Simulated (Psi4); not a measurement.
Run report: CF2 (charge +1), single-point calculation

CF2, charge +1, multiplicity 2, SMILES F[C+]F, computed with HF/cc-pVTZ, UHF (Psi4 1.11).

The geometry comes from this level: PBE0-D4/def2-TZVP.

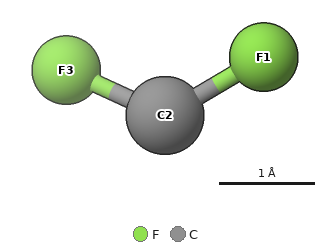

*The input geometry (ball-and-stick view, seen at a tilt; atoms are numbered from 1 in the order of the input).*

Bond lengths as drawn: C–F 1.21 Å.

## Input file (run_ase.py)
```python
import numpy as np
from ase.calculators.psi4 import Psi4
from ase import Atoms

a = Atoms(['F', 'C', 'F'], positions=[
    [0.379110, 0.972980, 0.316190],
    [0.275710, -0.221360, 0.127270],
    [-0.654830, -0.751620, -0.443470],
])
calc = Psi4(atoms=a, method='scf', basis='cc-pVTZ', memory='2200MB', num_threads=1, charge=1, multiplicity=2, label='calc', reference='uhf')
calc.psi4.set_options({'puream': True, 'e_convergence': 1e-09, 'd_convergence': 1e-08, 'scf_type': 'pk', 'maxiter': 100})
a.calc = calc

print(f'energy: {a.get_potential_energy():.6f} eV')
```

Machine: 1 thread of AMD EPYC (Zen 3), 189 GiB of memory available, shared host.

Run as:
```bash
python run_ase.py
```

## What the program printed
```
=> Loading Basis Set <=

    Name: CC-PVTZ
    Role: ORBITAL
    Keyword: BASIS

         ---------------------------------------------------------
                                   SCF
                              UHF Reference
                        1 Threads,   2098 MiB Core
         ---------------------------------------------------------

  ==> Geometry <==

    Molecular point group: c1
    Full point group: C1

    Geometry (in Angstrom), charge = 1, multiplicity = 2:

       Center              X                  Y                   Z               Mass
    ------------   -----------------  -----------------  -----------------  -----------------
         F            0.417706859717     0.941994690378     0.334008673232    18.998403162730
         C            0.314306859717    -0.252345309622     0.145088673232    12.000000000000
         F           -0.616233140283    -0.782605309622    -0.425651326768    18.998403162730

  Running in c1 symmetry.

  Rotational constants: A =      5.81758  B =      0.38409  C =      0.36030 [cm^-1]
  Rotational constants: A = 174406.58306  B =  11514.74282  C =  10801.59546 [MHz]
  Nuclear repulsion =   67.033256693421961

  Charge       = 1
  Multiplicity = 2
  Electrons    = 23
  Nalpha       = 12
  Nbeta        = 11

  ==> Algorithm <==

  SCF Algorithm Type is PK.
  DIIS enabled.
  MOM disabled.
  Fractional occupation disabled.
  Guess Type is SAD.
  Energy threshold   = 1.00e-09
  Density threshold  = 1.00e-08
  Integral threshold = 1.00e-12

  ==> Primary Basis <==

  Basis Set: CC-PVTZ
    Blend: CC-PVTZ
    Number of shells: 30
    Number of basis functions: 90
    Number of Cartesian functions: 105
    Spherical Harmonics?: true
    Max angular momentum: 3

  ==> Integral Setup <==

  Using in-core PK algorithm.
   Calculation information:
      Number of atoms:                   3
      Number of AO shells:              30
      Number of primitives:             78
      Number of atomic orbitals:       105
      Number of basis functions:        90

      Integral cutoff                 1.00e-12
      Number of threads:                 1

  Performing in-core PK
  Using 16773120 doubles for integral storage.
  We computed 107843 shell quartets total.
  Whereas there are 108345 unique shell quartets.

  ==> DiskJK: Disk-Based J/K Matrices <==

    J tasked:                  Yes
    K tasked:                  Yes
    wK tasked:                  No
    Memory [MiB]:             1573
    Schwarz Cutoff:          1E-12

  Minimum eigenvalue in the overlap matrix is 4.7322646274E-03.
  Reciprocal condition number of the overlap matrix is 1.1161928010E-03.
    Using symmetric orthogonalization.

  ==> Pre-Iterations <==

  SCF Guess: Superposition of Atomic Densities via on-the-fly atomic UHF (no occupation information).

   -------------------------
    Irrep   Nso     Nmo
   -------------------------
     A         90      90
   -------------------------
    Total      90      90
   -------------------------

  ==> Iterations <==

                        Total Energy        Delta E     RMS |[F,P]|

   @UHF iter SAD:  -236.42467824215530   -2.36425e+02   0.00000e+00
   @UHF iter   1:  -236.27822932816827    1.46449e-01   5.15525e-03 DIIS/ADIIS
   @UHF iter   2:  -236.36385188841723   -8.56226e-02   2.42104e-03 DIIS/ADIIS
   @UHF iter   3:  -236.37919635969507   -1.53445e-02   7.42307e-04 DIIS/ADIIS
   @UHF iter   4:  -236.38092970443432   -1.73334e-03   1.93414e-04 DIIS/ADIIS
   @UHF iter   5:  -236.38127478236592   -3.45078e-04   6.00660e-05 DIIS
   @UHF iter   6:  -236.38131934892698   -4.45666e-05   2.30083e-05 DIIS
   @UHF iter   7:  -236.38132616913038   -6.82020e-06   9.34629e-06 DIIS
   @UHF iter   8:  -236.38132743395948   -1.26483e-06   2.36395e-06 DIIS
   @UHF iter   9:  -236.38132751429512   -8.03356e-08   7.43313e-07 DIIS
   @UHF iter  10:  -236.38132752258235   -8.28723e-09   2.38657e-07 DIIS
   @UHF iter  11:  -236.38132752336762   -7.85263e-10   6.52512e-08 DIIS
   @UHF iter  12:  -236.38132752341662   -4.89990e-11   1.81013e-08 DIIS
   @UHF iter  13:  -236.38132752341878   -2.16005e-12   8.05452e-09 DIIS
  Energy and wave function converged.

  ==> Post-Iterations <==

   @Spin Contamination Metric:   5.660151948E-03
   @S^2 Expected:                7.500000000E-01
   @S^2 Observed:                7.556601519E-01
   @S   Expected:                5.000000000E-01
   @S   Observed:                5.000000000E-01

    Orbital Energies [Eh]
    ---------------------

    Alpha Occupied:

       1A    -26.767728     2A    -26.767701     3A    -11.910371
       4A     -2.155449     5A     -2.090130     6A     -1.344180
       7A     -1.243123     8A     -1.213900     9A     -1.162806
      10A     -1.076323    11A     -1.059657    12A     -0.907715

    Alpha Virtual:

      13A     -0.257900    14A     -0.002060    15A      0.038210
      16A      0.096672    17A      0.119329    18A      0.233031
      19A      0.309765    20A      0.488763    21A      0.503991
      22A      0.509330    23A      0.592226    24A      0.648325
      25A      0.693905    26A      0.720681    27A      0.743822
      28A      0.780849    29A      1.027388    30A      1.068840
      31A      1.420016    32A      1.468866    33A      1.800256
      34A      1.807920    35A      1.817404    36A      1.820573
      37A      1.858070    38A      1.910420    39A      2.045845
      40A      2.223507    41A      2.229713    42A      2.345249
      43A      2.370487    44A      2.544755    45A      2.575246
      46A      2.751987    47A      2.790883    48A      2.803959
      49A      2.881352    50A      3.014497    51A      3.333192
      52A      3.337063    53A      3.402503    54A      3.446065
      55A      3.468687    56A      3.539976    57A      3.723530
      58A      4.850974    59A      4.927580    60A      4.984939
      61A      5.026675    62A      5.192721    63A      6.264653
      64A      6.949593    65A      6.951045    66A      6.962500
      67A      6.963414    68A      7.033664    69A      7.116429
      70A      7.159996    71A      7.165818    72A      7.233859
      73A      7.488275    74A      7.540726    75A      7.569818
      76A      7.589827    77A      7.987388    78A      8.471394
      79A      8.508357    80A      8.544394    81A      8.563173
      82A      8.586996    83A      9.051900    84A      9.056486
      85A      9.156208    86A      9.180914    87A      9.187951
      88A      9.673887    89A     11.763072    90A     12.531955

    Beta Occupied:

       1A    -26.761532     2A    -26.761497     3A    -11.875995
       4A     -2.134061     5A     -2.070830     6A     -1.306883
       7A     -1.207828     8A     -1.156891     9A     -1.132841
      10A     -1.065900    11A     -1.054553

    Beta Virtual:

      12A     -0.290502    13A     -0.198660    14A      0.015990
      15A      0.061516    16A      0.132959    17A      0.168634
      18A      0.248711    19A      0.376903    20A      0.496394
      21A      0.534027    22A      0.537468    23A      0.603199
      24A      0.648672    25A      0.706040    26A      0.732915
      27A      0.754768    28A      0.783323    29A      1.060993
      30A      1.081016    31A      1.426361    32A      1.477803
      33A      1.801077    34A      1.826393    35A      1.840779
      36A      1.862227    37A      1.893753    38A      1.951865
      39A      2.058666    40A      2.232087    41A      2.240515
      42A      2.370589    43A      2.394723    44A      2.563970
      45A      2.597236    46A      2.776633    47A      2.851103
      48A      2.868283    49A      2.917276    50A      3.035674
      51A      3.355971    52A      3.357883    53A      3.408782
      54A      3.471509    55A      3.482222    56A      3.563390
      57A      3.751887    58A      4.862184    59A      4.927853
      60A      4.986414    61A      5.045810    62A      5.207421
      63A      6.273786    64A      6.950828    65A      6.952309
      66A      6.966572    67A      6.967392    68A      7.040804
      69A      7.123709    70A      7.166491    71A      7.167225
      72A      7.239440    73A      7.497232    74A      7.550089
      75A      7.580856    76A      7.594507    77A      8.000922
      78A      8.478204    79A      8.513084    80A      8.553643
      81A      8.577703    82A      8.594309    83A      9.057125
      84A      9.060763    85A      9.168968    86A      9.192072
      87A      9.197468    88A      9.684413    89A     11.771247
      90A     12.542180

    Final Occupation by Irrep:
              A
    DOCC [    11 ]
    SOCC [     1 ]
    NA   [    12 ]
    NB   [    11 ]

  @UHF Final Energy:  -236.38132752341878

   => Energetics <=

    Nuclear Repulsion Energy =             67.0332566934219614
    One-Electron Energy =                -452.6012736386117012
    Two-Electron Energy =                 149.1866894217709785
    Total Energy =                       -236.3813275234187756

  UHF NO Occupations:
  HONO-2 :   10  A 1.9990601
  HONO-1 :   11  A 1.9987464
  HONO-0 :   12  A 1.0000000
  LUNO+0 :   13  A 0.0012536
  LUNO+1 :   14  A 0.0009399
  LUNO+2 :   15  A 0.0005487
  LUNO+3 :   16  A 0.0000317

Computation Completed

Properties will be evaluated at   0.000000,   0.000000,   0.000000 [a0]

Properties computed using the SCF density matrix

 Multipole Moments:

 ------------------------------------------------------------------------------------
     Multipole            Electronic (a.u.)      Nuclear  (a.u.)        Total (a.u.)
 ------------------------------------------------------------------------------------

 L = 1.  Multiply by 2.5417464519 to convert [e a0] to [Debye]
 Dipole X            :          0.2482762            0.1872806            0.4355568
 Dipole Y            :         -0.1993366           -0.1503607           -0.3496973
 Dipole Z            :          0.1146074            0.0864515            0.2010589
 Magnitude           :                                                    0.5936519

 ------------------------------------------------------------------------------------

	total time  =          6 seconds =       0.10 minutes
```

## Standard output
```
energy: -6432.263552 eV
```

## Key numbers

| quantity | value |
| --- | --- |
| outcome | converged |
| total energy | −236.381328 hartree |
| basis functions | 90 |
| ⟨S²⟩ | 0.756 |
| wall time | 12 s (CPU time 7.5 s; the host was busy) |
| peak memory | 0.35 GiB |
